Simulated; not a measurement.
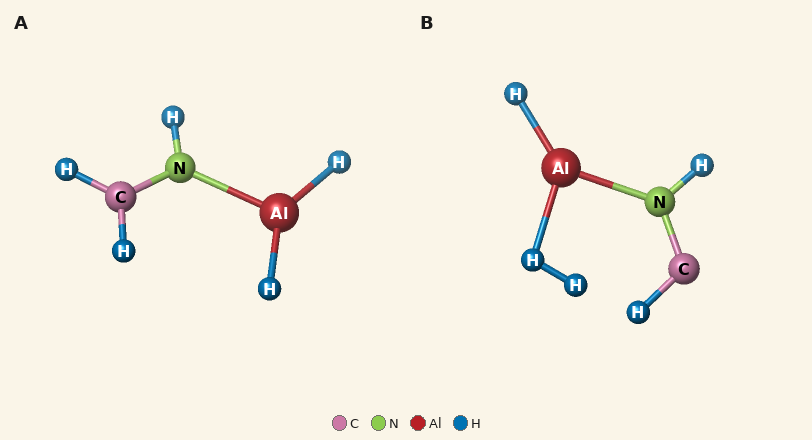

2 stationary structures of one formula. The species has charge +1 and is a spin singlet. Geometries: PBE0-D4/def2-TZVP. Electronic energies: PBE-D4/def2-TZVPP, without zero-point energy. No frequency run is at hand to confirm each as a minimum. Each is one conformer, not always the lowest.

Which is lowest in energy, and by how much?

Answer. A is lowest (Cs); B lies 81.0 kcal/mol above it (Cs).

Give E(B) − E(A) in kcal/mol at these levels too: PBE-D4/def2-TZVPP; B3LYP-D4/def2-TZVPP; ωB97M-V/def2-TZVPP; r2SCAN-D4/def2-TZVPP; RHF-CCSD(T) (frozen core)/def2-TZVPP; PBE0-D4/def2-TZVPP; PBE0-D4/def2-TZVP.

| level | E(B) − E(A) (kcal/mol) |
| --- | --- |
| PBE-D4/def2-TZVPP | +81.0 |
| B3LYP-D4/def2-TZVPP | +89.2 |
| ωB97M-V/def2-TZVPP | +93.6 |
| r2SCAN-D4/def2-TZVPP | +85.6 |
| RHF-CCSD(T) (frozen core)/def2-TZVPP | +94.6 |
| PBE0-D4/def2-TZVPP | +89.6 |
| PBE0-D4/def2-TZVP | +89.8 |

Cost: 14 timed runs behind this (inputs of 8 atoms) took 1.8 to 85 s of wall time each (median 4.1 s), on 2 threads of Arm Neoverse V1. The hosts were shared with other jobs. The program was a development build.
